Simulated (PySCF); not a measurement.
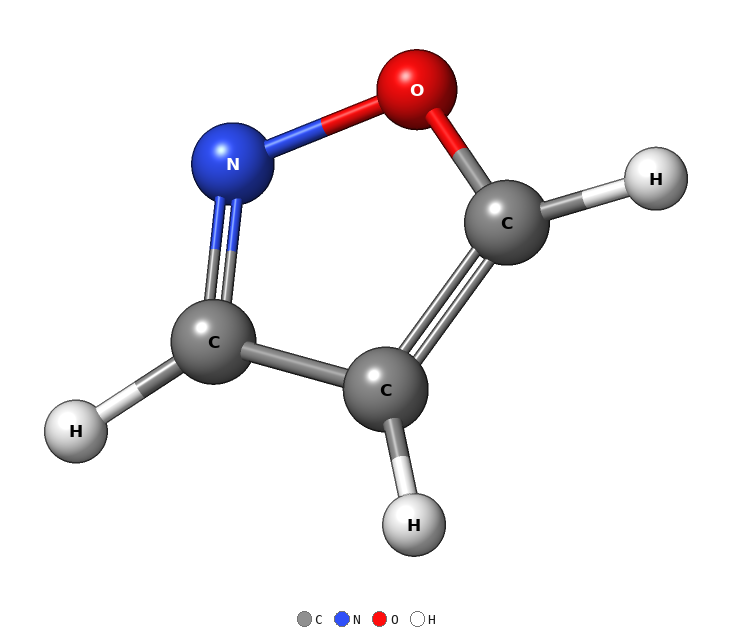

Computed geometry: PBE0-D3(BJ)/def2-SVP optimisation. No frequency run is at hand to confirm it as a minimum.

Description:

It has 8 atoms: 3 carbon, 3 hydrogen, 1 nitrogen and 1 oxygen (C3H3NO). As SMILES it reads `c1cnoc1`. Independent rings (smallest set): 1 of 5 members, 1 of them aromatic. This geometry has Cs symmetry. All atoms lie on one plane. Coordination: 3 C trigonal planar; 1 N bent; 1 O bent.

The parts below concern this one geometry. Atoms keep their numbers from picture to picture.

**Dipole moment**

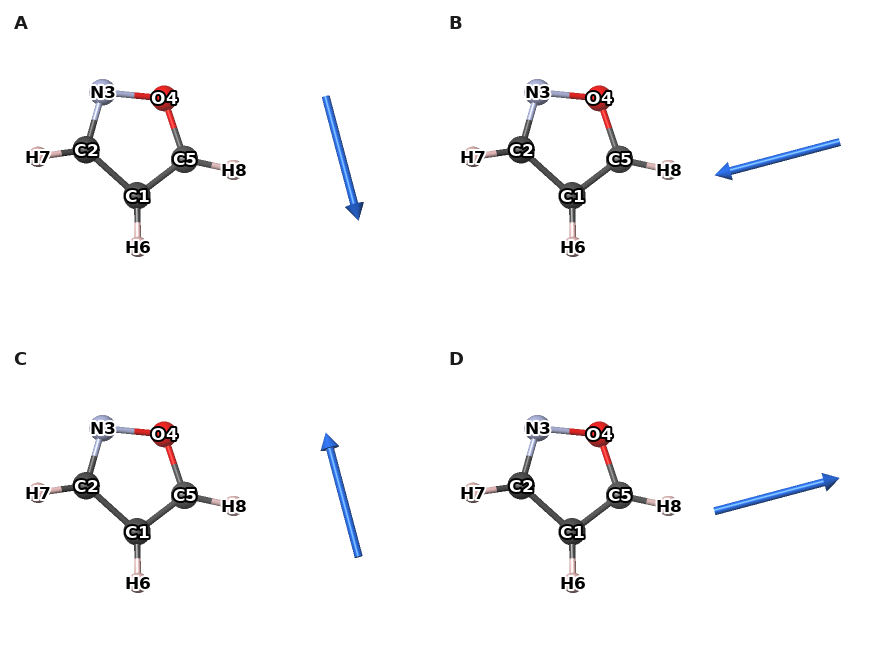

The same molecule four times, each with an arrow. No frequency run is at hand to confirm it as a minimum. Method: BLYP/pcSseg-2, gas phase (PySCF 2.14.0).

**Which arrow points along the dipole moment, from the negative to the positive end?**

A. The dipole moment is 2.87 D; it points from the side of N3 to the side of H6 (the outermost atoms at the two ends).

**Ring current**

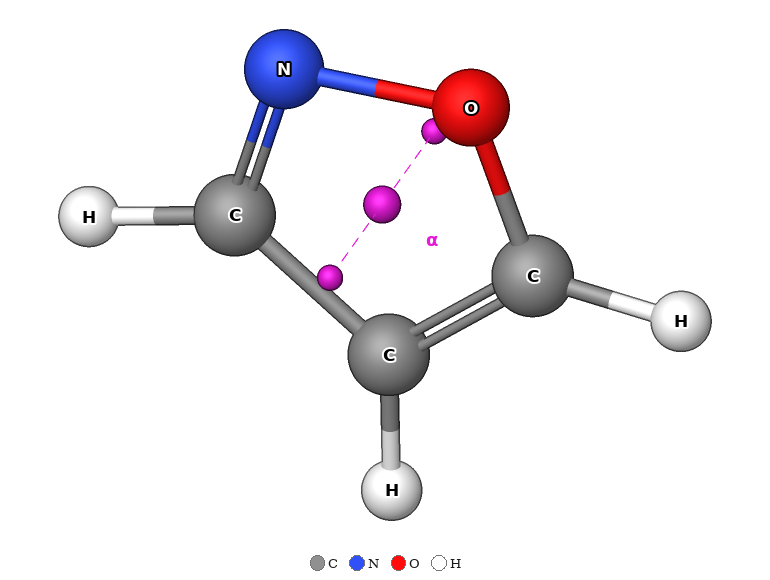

The small points mark where nucleus-independent chemical shifts (NICS) were computed: at the centre of each lettered ring and 1 Å above and below it. No frequency run is at hand to confirm it as a minimum. Properties computed with GIAO OPBE/pcSseg-2 NMR shielding, non-relativistic, gas phase (PySCF 2.14.0).

Give NICS(0), NICS(1) and the out-of-plane component NICS(1)zz for each ring (means of the two sides).

| ring | members | NICS(0) | NICS(1) | NICS(1)zz |
| --- | --- | --- | --- | --- |
| α | C3NO | −13.0 | −10.7 | −30.7 |

Values in ppm.

**What do the values say about the ring currents?**

Ring α: diatropic, as in an aromatic ring. NICS is one index among several.

**NMR shielding**

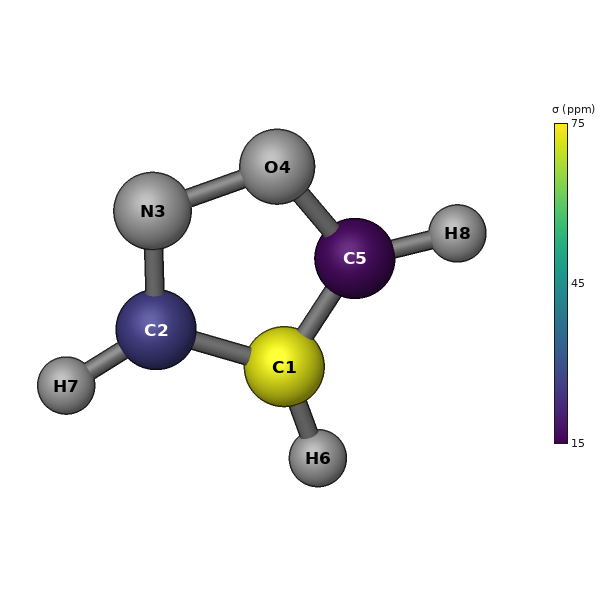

Atoms are coloured by their isotropic NMR shieldings (C only, the others grey). No frequency run is at hand to confirm it as a minimum. Method: GIAO mPW1PW91/pcSseg-2 NMR shielding, non-relativistic, gas phase (PySCF 2.14.0).

List the isotropic NMR shieldings of the C atoms.

```
atom  σ (ppm)
  C1     72.4
  C2     26.1
  C5     16.7
```

Wall time of the runs with 8 atoms in the input: mPW1PW91/pcSseg-2 NMR shielding, 14 s; PBE0-D3(BJ)/def2-SVP geometry optimisation, 20 s; BLYP/pcSseg-2 NMR shielding, 24 s; OPBE/pcSseg-2 NMR shielding, 25 s. They ran on one thread (processor not recorded). The times give a sense of scale, and aren't a controlled comparison.
